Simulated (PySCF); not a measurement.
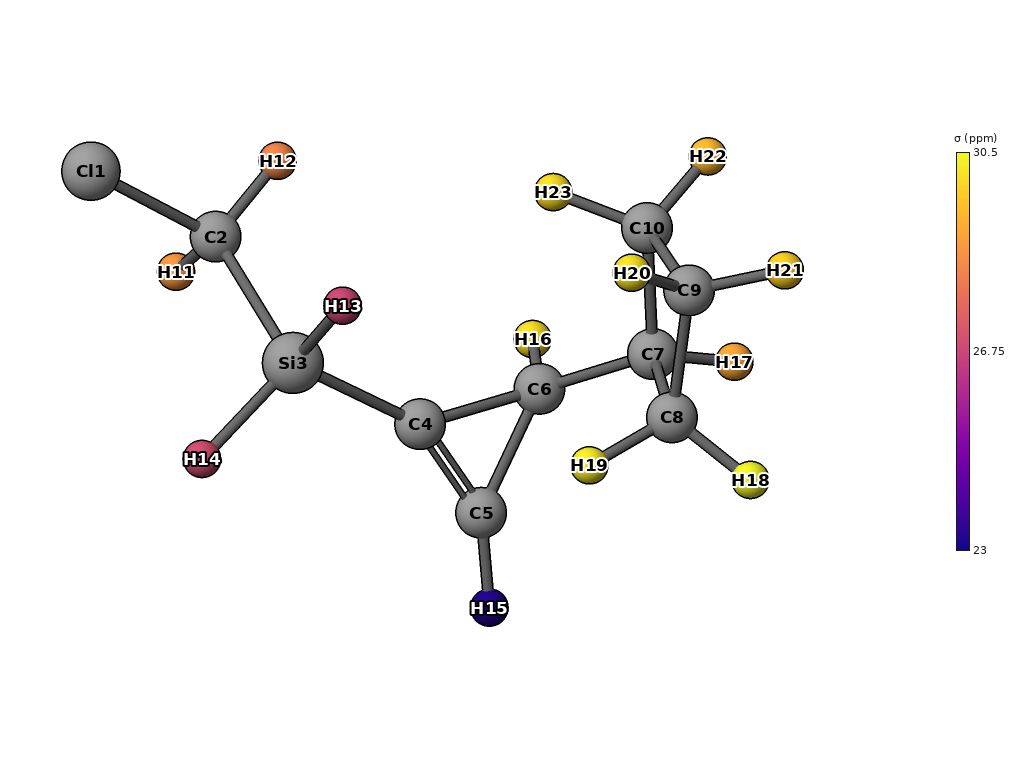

Atoms are coloured by their isotropic NMR shieldings (H only, the others grey). The geometry was computed by an optimisation with GFN2-xTB. No frequency run is at hand to confirm it as a minimum. Properties computed with GIAO PBE0/pcSseg-1 NMR shielding, non-relativistic, gas phase (PySCF 2.14.0).

Which H atom is the most shielded (lowest chemical shift)?

H18 (30.42 ppm).

Which H atom is the least shielded (highest chemical shift)?

H15 (23.32 ppm).

How wide is the range of H shifts?

7.10 ppm.

Give the isotropic NMR shieldings of the H atoms atom by atom.

| atom | σ (ppm) |
| --- | --- |
| H11 | 28.69 |
| H12 | 28.30 |
| H13 | 26.83 |
| H14 | 26.93 |
| H15 | 23.32 |
| H16 | 30.02 |
| H17 | 28.99 |
| H18 | 30.42 |
| H19 | 30.25 |
| H20 | 30.04 |
| H21 | 29.76 |
| H22 | 29.38 |
| H23 | 29.99 |

The geometry is semi-empirical. Around Si such bond lengths and angles can be off by a tenth of an ångström or more and by several degrees, and values that hang on the shape move with them.

Timing: the PBE0/pcSseg-1 NMR shielding run behind this (23 atoms in its input) took 2 min on one thread of Arm Neoverse N1, with a peak memory of 1.2 GiB. The host was shared, so the time is rough.
